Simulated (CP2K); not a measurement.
**AlH2O (SMILES [O][AlH2]) at AM1**

What is the vertical ionisation energy of AlH2O at AM1? 

The results are computed with CP2K 2026.2.

5 further runs of the same task are left out: 3 that didn't finish, 2 set aside as unsound or not needed.

**1. The structure to begin with**

AlH2O has 4 atoms, charge 0, and is taken as a doublet. As SMILES, `[O][AlH2]`. Geometry: relaxed at PBE0-D4/def2-TZVP.

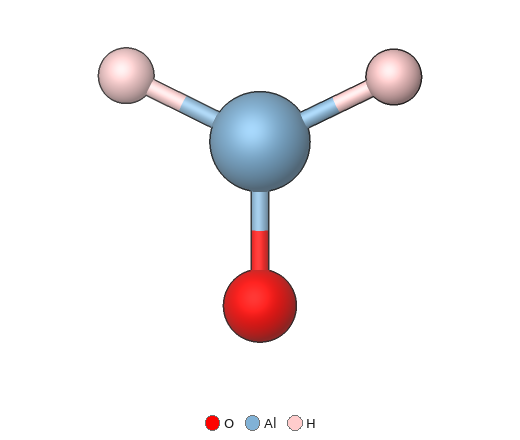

Viewed from a chosen angle; oxygen red, aluminium light blue, hydrogen pink.

**2. The energy at AM1**

Contents of job.inp:

```
&FORCE_EVAL
   METHOD QS
   &DFT
      CHARGE 0
      MULTIPLICITY 2
      LSD T
      &QS
         METHOD AM1
         EPS_DEFAULT 1.0E-10
         &SE
            &COULOMB
               CUTOFF [angstrom] 50
               RC_RANGE [angstrom] 0
            &END
            &EXCHANGE
               CUTOFF [angstrom] 50
               RC_RANGE [angstrom] 0
            &END
         &END
      &END
      &POISSON
         PERIODIC NONE
         POISSON_SOLVER ANALYTIC
      &END
      &SCF
         SCF_GUESS ATOMIC
         EPS_SCF 1.0E-06
         MAX_SCF 80
         ADDED_MOS 8
         &DIAGONALIZATION
            ALGORITHM STANDARD
         &END
         &MIXING
            METHOD DIRECT_P_MIXING
            ALPHA 0.4
         &END
      &END
      &PRINT
         &MOMENTS
            PERIODIC F
            REFERENCE COM
            MAX_MOMENT 1
         &END
         &MO ON
            ENERGIES T
            OCCUPATION_NUMBERS T
            NDIGITS 6
            &EACH
               QS_SCF 0
            &END
            ADD_LAST NUMERIC
         &END
         &HIRSHFELD OFF
         &END
      &END
   &END
   &SUBSYS
      &CELL
         ABC [angstrom] 12.3 12 12.5
         PERIODIC NONE
      &END
      &COORD
         UNIT bohr
         O      0.1182969    -1.6181725     2.6482622
         Al     0.0213539     0.0565028    -0.1519340
         H     -2.1724292    -0.6818132    -2.0333453
         H      2.1374692     2.1293434    -0.5013443
      &END
      &TOPOLOGY
         &CENTER_COORDINATES
         &END
      &END
   &END
&END

&GLOBAL
   PROJECT_NAME job
   RUN_TYPE ENERGY
   PRINT_LEVEL MEDIUM
&END
```

Started as:

```
$ OMP_NUM_THREADS=1 cp2k.psmp -i job.inp > job.out 2>&1
```

What it wrote:

```text
CP2K| version string:                                       CP2K version 2026.2
[...]
 GLOBAL| Method name                                                        CP2K
[...]
 GLOBAL| Run type                                                         ENERGY
[...]
 *** WARNING in qs_environment.F:2191 :: More ADDED_MOs requested for beta ***
 *** spin than available.                                                  ***
 *** WARNING in qs_environment.F:2210 :: More added MOs requested than     ***
 *** available. The full set of unoccupied MOs will be used. Use           ***
 *** 'ADDED_MOS -1' to always use all available MOs and to get rid of this ***
[...]
                             - Atoms:                                          4
[...]
                             - Spherical basis functions:                     10
[...]
 Number of electrons:                                                          6
[...]
     1 P_Mix/Diag. 0.40E+00    0.0     0.32191220       -12.5795935502 -1.26E+01
[...]
    24 DIIS/Diag.  0.98E-07    0.0     0.00000020       -14.5454507865 -2.48E-12
  *** SCF run converged in    24 steps ***
  Core-core repulsion energy [eV]:                            228.07517070291971
  Core Hamiltonian energy [eV]:                              -631.06605616732952
  Two-electron integral energy [eV]:                           14.37808149112069
  Electronic energy [eV]:                                    -623.87701542176922
  Total energy [eV]:                                         -395.80184471884951
  Atomic reference energy [eV]:                               395.86163661279369
  Heat of formation [kcal/mol]:                                 1.37883393950444
[...]
 SE_DIPOLE| Moment [Debye]          0.03952160      -0.68499390       1.14571297
 SE_DIPOLE| Derivative [a.u.]       0.00000000       0.00000000       0.00000000
 ENERGY| Total FORCE_EVAL ( QS ) energy [hartree]            -14.545450786527537
[...]
```

It took 0.22 s on 1 thread of Arm Neoverse V2, shared host.

**3. The singlet cation, same level**

Contents of gas.inp:

```
&GLOBAL
   PROJECT_NAME gas
   RUN_TYPE ENERGY
   PRINT_LEVEL MEDIUM
&END GLOBAL

&FORCE_EVAL
   METHOD QUICKSTEP
   &DFT
      CHARGE 1
      MULTIPLICITY 1
      &QS
         METHOD AM1
         EPS_DEFAULT 1.0E-10
         &SE
            &COULOMB
               CUTOFF [angstrom] 50
               RC_RANGE [angstrom] 0
            &END COULOMB
            &EXCHANGE
               CUTOFF [angstrom] 50
               RC_RANGE [angstrom] 0
            &END EXCHANGE
         &END SE
      &END QS
      # cluster boundary conditions
      &POISSON
         PERIODIC NONE
         POISSON_SOLVER ANALYTIC
      &END POISSON
      # self-consistent field
      &SCF
         SCF_GUESS ATOMIC
         EPS_SCF 1.0E-06
         MAX_SCF 80
         ADDED_MOS 8
         &DIAGONALIZATION
            ALGORITHM STANDARD
         &END DIAGONALIZATION
         &MIXING
            METHOD DIRECT_P_MIXING
            ALPHA 0.4
         &END MIXING
      &END SCF
      &PRINT
         &MOMENTS
            PERIODIC F
            REFERENCE COM
            MAX_MOMENT 1
         &END MOMENTS
         &MO ON
            ENERGIES T
            OCCUPATION_NUMBERS T
            NDIGITS 6
            &EACH
               QS_SCF 0
            &END EACH
            ADD_LAST NUMERIC
         &END MO
         &HIRSHFELD OFF
         &END HIRSHFELD
      &END PRINT
   &END DFT
   # atoms, cell and kinds
   &SUBSYS
      # box in angstrom
      &CELL
         ABC [angstrom] 12.3 12 12.5
         PERIODIC NONE
      &END CELL
      &COORD
         UNIT bohr
         O      0.1182969    -1.6181725     2.6482622
         Al     0.0213539     0.0565028    -0.1519340
         H     -2.1724292    -0.6818132    -2.0333453
         H      2.1374692     2.1293434    -0.5013443
      &END COORD
      &TOPOLOGY
         &CENTER_COORDINATES
         &END CENTER_COORDINATES
      &END TOPOLOGY
   &END SUBSYS
&END FORCE_EVAL
```

Started as:

```
$ OMP_NUM_THREADS=1 cp2k.psmp -i gas.inp -o gas.out
```

What it wrote:

```text
CP2K| version string:                                       CP2K version 2026.2
[...]
 GLOBAL| Method name                                                        CP2K
[...]
 GLOBAL| Run type                                                         ENERGY
[...]
 *** WARNING in qs_environment.F:2210 :: More added MOs requested than     ***
 *** available. The full set of unoccupied MOs will be used. Use           ***
 *** 'ADDED_MOS -1' to always use all available MOs and to get rid of this ***
[...]
                             - Atoms:                                          4
[...]
                             - Spherical basis functions:                     10
[...]
 Number of electrons:                                                         10
[...]
     1 P_Mix/Diag. 0.40E+00    0.0     0.65904813       -12.1094542822 -1.21E+01
[...]
    18 DIIS/Diag.  0.61E-06    0.0     0.00000067       -14.1177362330 -7.79E-12
  *** SCF run converged in    18 steps ***
  Core-core repulsion energy [eV]:                            228.07517070291971
  Core Hamiltonian energy [eV]:                              -600.58325001959076
  Two-electron integral energy [eV]:                          -23.31012100810706
  Electronic energy [eV]:                                    -612.23831052364426
  Total energy [eV]:                                         -384.16313982072455
  Atomic reference energy [eV]:                               395.86163661279369
  Heat of formation [kcal/mol]:                               269.77376620895291
[...]
 SE_DIPOLE| Moment [Debye]          0.10042173      -1.73032726       2.89361816
 SE_DIPOLE| Derivative [a.u.]       0.00000000       0.00000000       0.00000000
 ENERGY| Total FORCE_EVAL ( QS ) energy [hartree]            -14.117736232961356
[...]
```

It took 0.2 s on 1 thread of Arm Neoverse V2, shared host.

**4. What came out**

Level: AM1.

| quantity | value |
| --- | --- |
| doublet AlH2O: total energy | -14.54545 Eh |
| doublet AlH2O: dipole moment | 1.34 D |
| doublet AlH2O: HOMO energy (highest over α and β) | -11.24 eV |
| doublet AlH2O: LUMO energy (lowest over α and β) | -0.82 eV |
| doublet AlH2O: heat of formation | 1.4 kcal/mol |
| singlet cation: total energy | -14.11774 Eh |
| singlet cation: HOMO energy | -18.52 eV |
| singlet cation: LUMO energy | -10.46 eV |
| singlet cation: HOMO–LUMO gap | 8.06 eV |
| singlet cation: heat of formation | 269.8 kcal/mol |
| vertical ionisation energy (to the singlet cation) | 11.639 eV |

In words: The vertical ionisation energy comes to 11.64 eV (1123 kJ/mol). Only the singlet of the ionised species was computed; a triplet could lie lower.
